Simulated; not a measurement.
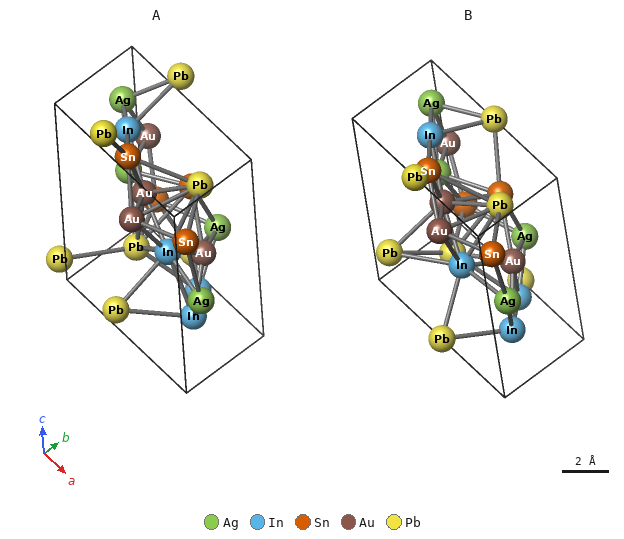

Two geometries of a crystal of InAgSnPbAu (a generated structure, set up in P1) (coarse preliminary run), drawn at one scale. One is the start of a relaxation, the other its converged end. Style: ball-and-stick. Shown: the cell of the calculation, reduced to other axes (origin shifted), slightly off an axis. Lengths and directions refer to the drawn axes.

Computed with DFT PBE, scalar-relativistic, plane waves, PAW. (plane-wave cutoff 420 eV; k-point mesh 3 × 3 × 3; occupations gaussian; smearing width 0.1 eV; no spin polarisation; cell and atoms relaxed; force threshold 0.04 eV/Å; at most 25 steps)

Which one is relaxed?

Answer. Structure A is the relaxed one. Case: elements placed on the fcc lattice with unlike neighbours, relaxed further on a centred mesh. Over 11 accepted moves (13 points after the start) the energy falls by 25.2 meV per atom. The largest force component goes from 0.28 to 0.034 eV/Å. The pressure goes from 0.32 to 0.07 GPa. The line search rejected the trial step at point 9 of the run. The SCF was repeated once at an unchanged geometry on a basis and grid sized afresh for the cell, which shifted the energy by 0.8 meV per atom at most. A Pb atom moves most relative to the cell: 1.27 Å along [−3 1 3]. Largest moves by element: Pb 1.27 Å, In 0.82 Å, Ag 0.54 Å, Au 0.42 Å, Sn 0.31 Å. Cell: a 8.046 → 7.654 Å (−4.9 %), b 8.693 → 8.272 Å (−4.9 %), c 8.931 → 9.546 Å (+6.9 %), α 109.3° → 105.8°, β 114.2° → 112.6°, γ 101.6° → 101.0°. Volume +2.2 %. Near-neighbour distances that change, for instance: In–Pb 3.428 → 5.097 Å, Au–Pb 3.281 → 4.891 Å, Pb–Sn 3.316 → 4.894 Å, Pb–Sn 4.603 → 3.454 Å. Bond angles that change, for instance: In–Pb–Sn 154.4° → 123.8°, Ag–In–In 86.6° → 114.9°, Pb–In–Pb 106.3° → 130.9°. The space group stays P1 (No. 1).

Time and hardware: the PBE cell relaxation behind this (20 atoms in its input) took 6.9 min (wall time) on 4 threads of Intel Xeon 6975P-C (Granite Rapids), with a peak memory of 2.8 GiB. Command: `dft run input.yaml --threads 4 --pin off --max-ram 9216MiB --backend cpu --events-out ev --progress --plain --runs-dir out`. The host was shared, and the program was a development build.
